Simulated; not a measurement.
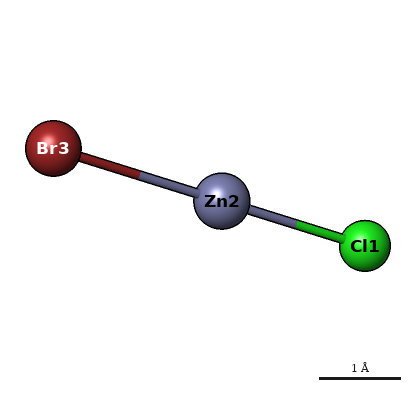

The picture comes from a calculation with the program.

Numbered structure. Geometry: relaxed with PBE0-D4/def2-TZVP with one coordinate held away from its value at the minimum.

> How are the neighbours of atom 2 arranged?

Zn2 has 2 neighbours (Cl1 at 2.09, Br3 at 2.46 Å); the arrangement is linear.

Run time: the run behind this (3 atoms in its input) took 3.4 s of wall time on 4 threads (processor not recorded). The program was a development build.
